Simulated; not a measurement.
# A ladder of settings on random alloy of the zinc-blende AlAs-InAs line, x = 0.125 (64 atoms), part 2 of 3

Aim: see how far forces, energy, pressure and gap of random alloy of the zinc-blende AlAs-InAs line, x = 0.125 (64 atoms) move when the settings change, and what each change costs. A setting counts as converged where the r.m.s. difference of forces stays under 1 % of the r.m.s. force.

Kohn-Sham DFT, PBE, PAW (set soft_2), plane waves.

The cell: 28 Al, 32 As and 4 In. The host structure and its lattice constant were typed by rule, without a check against the phase diagram. Sampling is at Γ alone, for a cell whose shortest periodic width is 12 Å.

So far. Step 3 (Support functions medium): Forces differ from the reference by 0.26 meV/Å r.m.s., 0.056 % of their size, well within a tolerance of 1 %; the energy by -0.70 meV/atom. It took 99 s and 13 cycles; the reference's time can't be set against it, since the two runs asked for unlike analyses. The two runs also began from different starting densities, which bears on cycles and time.

### 5. Dispersion D3(BJ)

Semilocal functionals miss long-range dispersion, so a term for it is added. Such a term doesn't depend on the density, so the levels stay.

This step: Kohn-Sham DFT, PBE+D3(BJ), PAW (set soft_2), plane waves.

input.yaml reads:

```yaml
crystal:
  lattice:
    - [11.575, 0.0, 0.0]
    - [0.0, 11.575, 0.0]
    - [0.0, 0.0, 11.575]
  atoms:
    [... the 64 atom lines of step 2 ...]
kpoints:
  mp_grid: { grid: [1, 1, 1] }
hamiltonian:
  xc: pbe
  dispersion: d3bj
scf:
  occupations: { method: gaussian, width: 0.025 }
output:
  forces: true
  stress: true
  populations: true
  dos:
    method: { smearing: { sigma: 0.1 } }
    de: 0.1
    projected: { site_lists: { Al: [Al], As: [As], In: [In] } }
  eigenvalues: true
```

Started as:

```console
dft run input.yaml --threads 4 --pin off --max-ram 8192MiB --backend cpu --events-out ev --progress --plain --runs-dir out
```

Numbers of over 12 decimals in the logs are rounded to 6 here.

Log:

```text
[...]
Crystal: 64 atoms, lattice volume = 1550.826 Å³
Basis set: ecut = 420 eV, 30551 PW (Γ), exchange–correlation on 160×160×160 points (8 copies of the dense FFT grid, shifted against one another)
Bands: 372, of which v1, the nominal top of the filled ones, is band 308 counted from 1 (307 counted from 0)
Symmetry: 1 space group operations
[...]
k-points: 1
[...]
SCF iter   1: F=—  HF=-192880.387664 eV  |F-HF|=—  |Δ(HF+E_count)|=         —  Δρ=7.03e-4  dr2=1.24e-2  ethr=1.77e-3  ⟨swp⟩=6.0  Hψ=1428  notcnv=0  defer=6
[...]
SCF iter   6: F=—  HF=-192880.383632 eV  |F-HF|=—  |Δ(HF+E_count)|=   2.54e-6  Δρ=3.99e-6  dr2=4.11e-7  ethr=6.68e-10  ⟨swp⟩=2.0  Hψ=624  notcnv=0  defer=47
SCF iter   7: F=-192880.383633 eV  HF=-192880.383633 eV  |F-HF|=2.57e-8  |Δ(HF+E_count)|=   3.72e-7  Δρ=1.58e-6  dr2=6.93e-8  ethr=1.62e-11  ⟨swp⟩=11.0  Hψ=1575  notcnv=0
SCF 1 converged in 7 iterations: F = -192880.383633 eV  dr2 = 6.93e-8
[...]
SCF converged after 7 iterations
Free energy (F): -192880.383633 eV
[...]
Internal energy: -192880.383633 eV  (E = F + TS)
E sigma→0 (E₀):  -192880.383633 eV
Fermi energy:    6.921700 eV
[...]
Σ components = -192880.383633   (vs F -192880.383633, Δ=0.00e0)
--- Forces (eV/Å), atoms counted from 1 ---
  atom   1  Al    -0.45600674     0.16358136    -0.04359806
  atom   2  As     0.37403218    -0.15719715     0.34100267
  atom   3  Al    -0.38517091     0.17808700    -0.23816270
  atom   4  As    -0.93457848    -1.08572509     1.37986141
[...]
atom  64  As     0.00937325    -0.08659616     0.00122740
  max |Σ_I F_I| component: 4.39e-6 eV/Å
--- Stress (GPa, compression-positive) ---
       -1.789674       0.026622      -0.061126
        0.026622      -1.791972       0.107727
       -0.061126       0.107727      -1.821133
  P = ⅓ Tr σ = -1.8009 GPa (-18.009 kbar)
--- Band table (eV) ---
[...]
--- Löwdin populations: 64 sites ---
  site symbol       q [e]
     0     Al      2.5893
     1     As     15.3595
     2     Al      2.5911
[...]
63     As     15.3603
  spilling = 0.002554 (of n_electrons = 616.000000)
```

It took 18 s on 4 threads of Arm Neoverse V2, shared host; peak memory 1.9 GiB.

Forces differ from the reference by 1.0 meV/Å r.m.s., 0.22 % of their size; the pressure by -2.2 GPa.

### 6. Support functions high

With localised support functions most steps grow linearly with size, though the diagonalisation grows faster unless the density matrix is cut; this run measures error and cost at this size.

This step: Kohn-Sham DFT, PBE, PAW (set soft_2), localised support functions (high).

input.yaml, the sections that differ from step 5:

```yaml
hamiltonian:
  xc: pbe
scf:
  occupations: { method: gaussian, width: 0.025 }
  eigensolver: { kind: { support_functions: { accuracy: high } } }
  max_iter: 150
output:
  forces: true
  stress: true
  populations: true
  dos:
    method: { smearing: { sigma: 0.08 } }
    de: 0.1
    projected: { site_lists: { Al: [Al], As: [As], In: [In] } }
# crystal, kpoints: as in step 5
```

Log:

```text
[...]
Crystal: 64 atoms, lattice volume = 1550.826 Å³
Basis set: ecut = 420 eV, 30551 PW (Γ), exchange–correlation on 180×180×180 points (8 copies of the dense FFT grid, shifted against one another)
Bands: 370, of which v1, the nominal top of the filled ones, is band 308 counted from 1 (307 counted from 0)
Symmetry: 1 space group operations
k-points: 1
[...]
SCF iter   1: F=—  HF=-192840.692467 eV  |F-HF|=—  |Δ(HF+E_count)|=         —  Δρ=3.09e-2  dr2=1.44e1  ethr=1.00e-1
[...]
SCF iter  16: F=—  HF=-192860.950385 eV  |F-HF|=—  |Δ(HF+E_count)|=   1.10e-4  Δρ=5.45e-7  dr2=5.96e-9  ethr=2.02e-12  κ⁻¹=1.4e-5(r=7)
SCF iter  17: F=-192860.950446 eV  HF=-192860.950446 eV  |F-HF|=1.58e-8  |Δ(HF+E_count)|=   6.11e-5  Δρ=3.15e-7  dr2=1.68e-9  ethr=1.00e-12
SCF 1 converged in 17 iterations: F = -192860.950804 eV  dr2 = 1.68e-9
[...]
SCF converged after 17 iterations
[...]
Free energy (F): -192860.950804 eV
[...]
Internal energy: -192860.950804 eV  (E = F + TS)
E sigma→0 (E₀):  -192860.950804 eV
Fermi energy:    6.921511 eV
[...]
Σ components = -192860.950804   (vs F -192860.950804, Δ=0.00e0)
--- Forces (eV/Å), atoms counted from 1 ---
  atom   1  Al    -0.45588409     0.16304355    -0.04305463
  atom   2  As     0.37364880    -0.15936962     0.34132368
  atom   3  Al    -0.38496140     0.17819722    -0.23743405
  atom   4  As    -0.93326208    -1.08508705     1.37669256
[...]
atom  64  As     0.00951705    -0.08763122     0.00129175
  max |Σ_I F_I| component: 2.92e-5 eV/Å
--- Stress (GPa, compression-positive) ---
        0.426175       0.026519      -0.060645
        0.026518       0.423630       0.107477
       -0.060645       0.107477       0.394875
  P = ⅓ Tr σ = 0.4149 GPa (4.149 kbar)
--- Band table (eV) ---
[...]
--- Löwdin populations: 64 sites ---
  site symbol       q [e]
     0     Al      2.5892
     1     As     15.3595
     2     Al      2.5910
[...]
63     As     15.3603
  spilling = 0.002557 (of n_electrons = 616.000000)
[...]
```

Wall time 7.5 min (4 threads); peak memory 7.2 GiB; 30 min of CPU time.

The program notes that no search for missed states was made.

Keys that differ from the reference: support_functions.accuracy = "high" and scf.max_iter = 150.

Forces differ from the reference by 0.09 meV/Å r.m.s., 0.020 % of their size, well within a tolerance of 1 %; the energy by -0.70 meV/atom. It took 7.5 min and 17 cycles; the reference's time can't be set against it, since the two runs asked for unlike analyses. The two runs also began from different starting densities, which bears on cycles and time.

### 7. Changed: scf.occupations.method = "cold"

Changed here: scf.occupations.method = "cold".

This step: Kohn-Sham DFT, PBE, PAW (set soft_2), plane waves.

input.yaml, the sections that differ from step 6:

```yaml
scf:
  occupations: { method: cold, width: 0.025 }
output:
  forces: true
  stress: true
  populations: true
  dos:
    method: { smearing: { sigma: 0.08 } }
    de: 0.1
    projected: { site_lists: { Al: [Al], As: [As], In: [In] } }
  eigenvalues: true
# crystal, kpoints, hamiltonian: as in step 6
```

Log:

```text
[...]
Crystal: 64 atoms, lattice volume = 1550.826 Å³
Basis set: ecut = 420 eV, 30551 PW (Γ), exchange–correlation on 160×160×160 points (8 copies of the dense FFT grid, shifted against one another)
Bands: 372, of which v1, the nominal top of the filled ones, is band 308 counted from 1 (307 counted from 0)
Symmetry: 1 space group operations
[...]
k-points: 1
[...]
SCF iter   1: F=—  HF=-192860.909779 eV  |F-HF|=—  |Δ(HF+E_count)|=         —  Δρ=7.03e-4  dr2=1.24e-2  ethr=1.77e-3  ⟨swp⟩=6.0  Hψ=1428  notcnv=0  defer=6
[...]
SCF iter   6: F=—  HF=-192860.905746 eV  |F-HF|=—  |Δ(HF+E_count)|=   2.54e-6  S|Δr|=    0.00e0  Δρ=3.99e-6  dr2=4.11e-7  ethr=6.68e-10  ⟨swp⟩=2.0  Hψ=624  notcnv=0  defer=47
SCF iter   7: F=-192860.905747 eV  HF=-192860.905747 eV  |F-HF|=2.57e-8  |Δ(HF+E_count)|=   3.72e-7  S|Δr|=    0.00e0  Δρ=1.58e-6  dr2=6.93e-8  ethr=1.62e-11  ⟨swp⟩=11.0  Hψ=1575  notcnv=0
SCF 1 converged in 7 iterations: F = -192860.905747 eV  dr2 = 6.93e-8
[...]
SCF converged after 7 iterations
[...]
Free energy (F): -192860.905747 eV
[...]
Internal energy: -192860.905747 eV  (E = F + TS)
E sigma→0 (E₀):  -192860.905747 eV
Fermi energy:    6.939377 eV
Step filling:    the computed levels leave a gap of 1.3656 eV = 54.6 smearing widths at the electron count; against every level under it full and every level over it empty, smearing changes F+E_penalty+E_count by +0.00e0 meV and its σ→0 estimate by +0.00e0 meV
[...]
Σ components = -192860.905747   (vs F -192860.905747, Δ=0.00e0)
--- Forces (eV/Å), atoms counted from 1 ---
  atom   1  Al    -0.45588192     0.16304240    -0.04303309
  atom   2  As     0.37362267    -0.15938434     0.34132565
  atom   3  Al    -0.38497359     0.17820230    -0.23741218
  atom   4  As    -0.93345814    -1.08529739     1.37692076
[...]
atom  64  As     0.00952872    -0.08764255     0.00126140
  max |Σ_I F_I| component: 4.39e-6 eV/Å
--- Stress (GPa, compression-positive) ---
        0.426349       0.026485      -0.060693
        0.026484       0.423760       0.107463
       -0.060693       0.107463       0.395028
  P = ⅓ Tr σ = 0.4150 GPa (4.150 kbar)
--- Band table (eV) ---
[...]
--- Löwdin populations: 64 sites ---
  site symbol       q [e]
     0     Al      2.5893
     1     As     15.3595
     2     Al      2.5911
[...]
63     As     15.3603
  spilling = 0.002554 (of n_electrons = 616.000000)
```

Wall time 19 s (4 threads); peak memory 1.9 GiB; 73 s of CPU time.

Forces differ from the reference by 0 meV/Å r.m.s., 0 % of their size. The change had no effect here: energy, forces and cycles are those of the reference.

### 8. What each setting buys

Each row is set against the plane-wave reference (Kohn-Sham DFT, PBE, PAW (set soft_2), plane waves; r.m.s. force component 0.461 eV/Å). Energies are set beside the reference only for runs with its functional, potentials and electron count. The program adds a Pulay correction for the finite basis to its stress, so pressure follows the cutoff otherwise than in a code without one. Times are for 4 threads of Arm Neoverse V2, shared host. The reference's time includes grids, which some other runs skip.

```csv
run,"Δ force, r.m.s. (meV/Å)",share of r.m.s. force (%),Δ energy (meV/atom),Δ pressure (GPa),Δ gap (eV),cycles,time,host memory (GiB)
reference,-,-,-,-,-,7,17 s,1.9
support functions medium,0.256,0.0556,-0.700,0.0073,0.0013,13,99 s,2.6
cutoff 200 eV,31.6,6.85,2961,1.00,-0.162,9,7.9 s,0.88
dispersion D3(BJ),1.02,0.222,-,-2.22,0,7,18 s,1.9
support functions high,0.09,0.0196,-0.704,-2.0e-4,0,17,7.5 min,7.2
scf.occupations.method = "cold",0,0,0,0,0,7,19 s,1.9
```

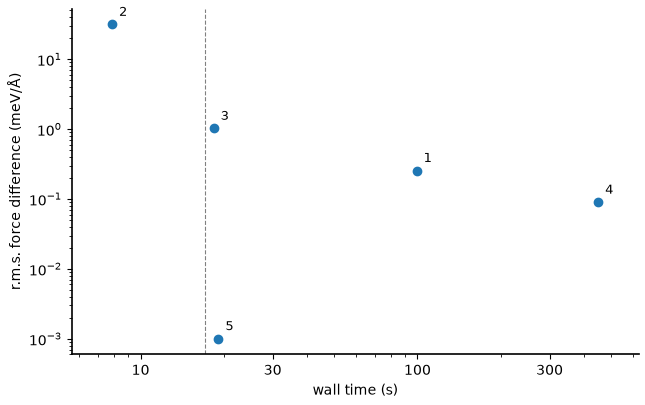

Force difference from the reference against wall time; the dashed line marks the reference's time. Points: 1 support functions medium; 2 cutoff 200 eV; 3 dispersion D3(BJ); 4 support functions high; 5 scf.occupations.method = "cold".

### 9. The reference in detail

The comparisons rest on this run, so its electronic structure is set out here.

Length of the force by element:

```
element  coordination  atoms  mean length of the force (eV/Å)  spread   least   most
     Al           all     28                            0.299   0.147   0.133  0.696
     As           all     32                            0.865   0.639  0.0882   2.32
     In           all      4                            0.383   0.184   0.142  0.622
```

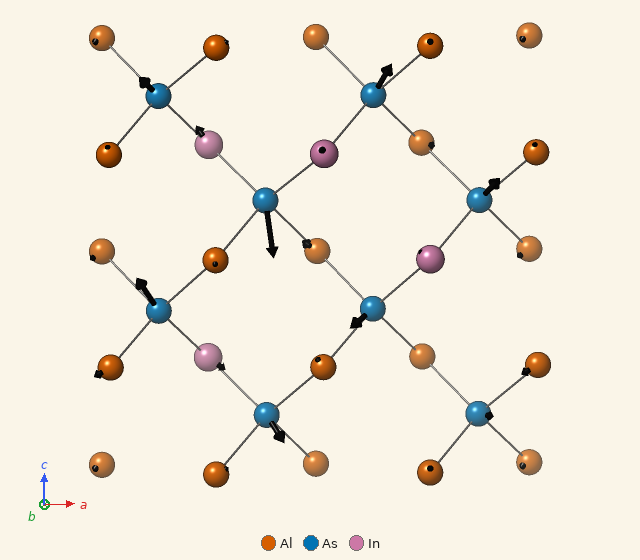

Forces as arrows; the longest in the cell is 2.32 eV/Å. Drawn is a slice 5 Å thick, seen along the normal of the ac plane. Bonds to atoms that aren't drawn are left out.

Löwdin charges by element (they lack the spilled electrons, 0.025 e an atom on average):

| element | coordination | atoms | mean charge (e) | spread | least | most |
| --- | --- | --- | --- | --- | --- | --- |
| Al | all | 28 | 0.409 | 0.0029 | 0.404 | 0.416 |
| As | all | 32 | -0.350 | 0.0118 | -0.361 | -0.317 |
| In | all | 4 | 0.328 | 8.0e-4 | 0.327 | 0.329 |

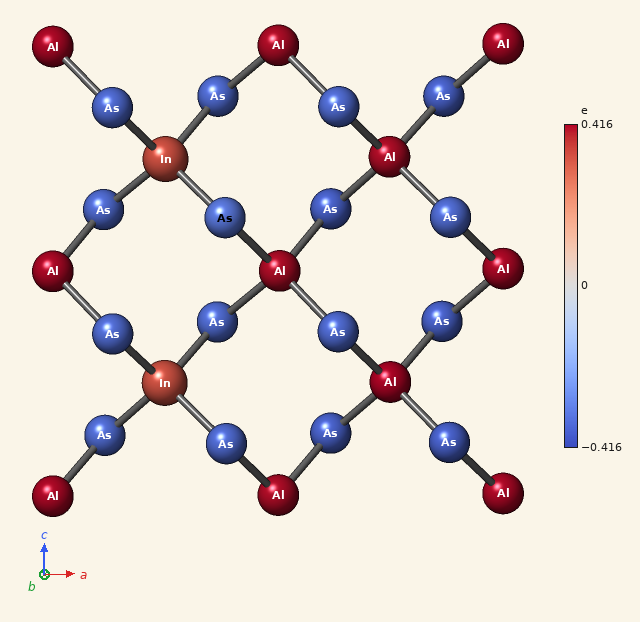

Atoms coloured by Löwdin charge. Drawn is a slice 5 Å thick, seen along the normal of the ac plane.

Charge against the make-up of the first shell:

```csv
In neighbours of As,atoms,mean charge (e)
0,18,-0.359
1,12,-0.341
2,2,-0.32
```

States in the cell by windows of 1 eV, zero at the Fermi level; the larger projections on atomic orbitals stand beside the total:

| from (eV) | to (eV) | total | As p | Al p | Al s | As s |
| --- | --- | --- | --- | --- | --- | --- |
| -10 | -7 | 0.0 | 0.0 | 0.0 | 0.0 | 0.0 |
| -7 | -6 | 12.7 | 6.7 | 1.1 | 2.9 | 0.1 |
| -6 | -5 | 36.5 | 18.8 | 2.3 | 12.1 | 1.8 |
| -5 | -4 | 5.5 | 3.1 | 0.2 | 1.3 | 0.8 |
| -4 | -3 | 56.1 | 33.7 | 14.9 | 3.3 | 1.4 |
| -3 | -2 | 25.4 | 17.6 | 6.8 | 0.0 | 0.0 |
| -2 | -1 | 49.9 | 37.8 | 10.1 | 0.0 | 0.0 |
| -1 | 0 | 6.0 | 5.3 | 0.4 | 0.0 | 0.0 |
| 0 | 1 | 9.4 | 0.1 | 3.9 | 1.6 | 2.3 |
| 1 | 2 | 24.3 | 3.2 | 8.2 | 6.7 | 2.3 |
| 2 | 3 | 35.6 | 7.2 | 10.6 | 6.9 | 3.5 |
| 3 | 4 | 32.0 | 6.9 | 17.0 | 0.2 | 0.1 |

Between -26 and -10 eV lie 104 more states.

The stored curve holds about 296 of the 616 electrons; the rest, give or take the few that broadening carries across the Fermi level, lie in deeper levels below its range.

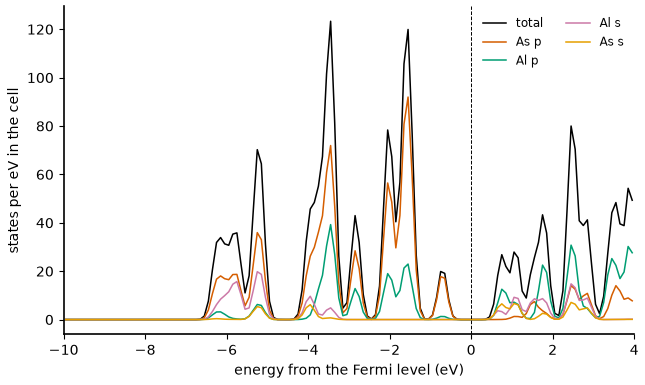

Total and projected density of states, with the broadening of the input.

The levels nearest the highest filled one (over half full), pooled over k-points and spins:

```
level less the highest filled one (eV)  occupation
                                -0.808           2
                                -0.799           2
                                -0.785           2
                                 -0.03           2
                               -0.0292           2
                                     0           2
                                  1.37           0
                                  1.43           0
                                  1.46           0
                                  1.49           0
                                  1.77           0
                                  1.77           0
```

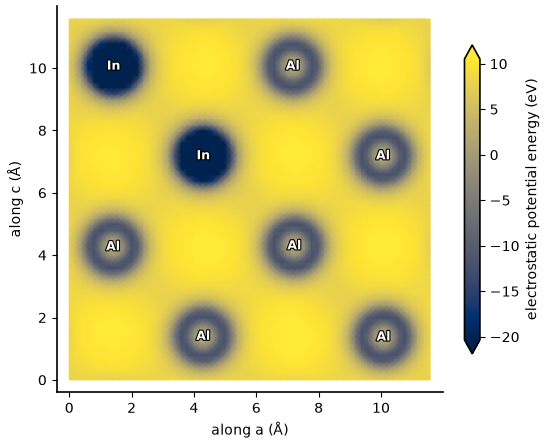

Electrostatic potential energy in the ac plane at fractional y = 0.248, with atoms of Al and In within 0.2 Å of it. With pseudopotentials it is smooth inside the atoms' cores, unlike the true potential. The map starts off the cell's origin, so that atoms lie inside it.

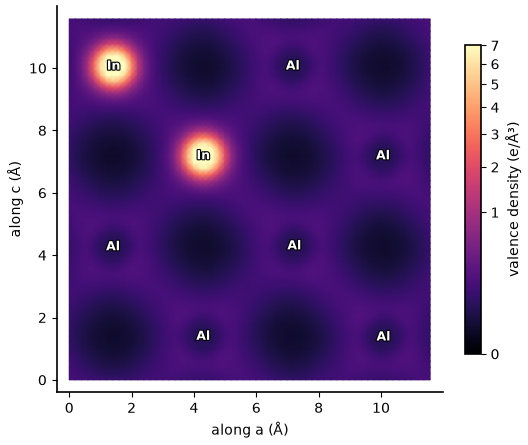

Valence density in the ac plane at fractional y = 0.248, with atoms of Al and In within 0.2 Å of it. It is the smooth field of the valence electrons, not physical close to the nuclei. The map starts off the cell's origin, so that atoms lie inside it. The colour scale is stretched toward low values.

Mean Löwdin charges: Al +0.41, As -0.35, In +0.33 e. Charges this small depend on the projection, at times even in sign. The charge on As changes by +0.019 e for each In neighbour that takes the place of another kind, on average.

(Continued in part 3 of 3.)

[Logs are printed without paths, hosts, clocks, repeated set-up lines and the standing remarks that a program may print on its own settings, such as how far it seeks lower states.]

[Hosts, paths, dates, database ids (printed as entryN), source tags and the programs' standing remarks are cut or masked in the printed files.]
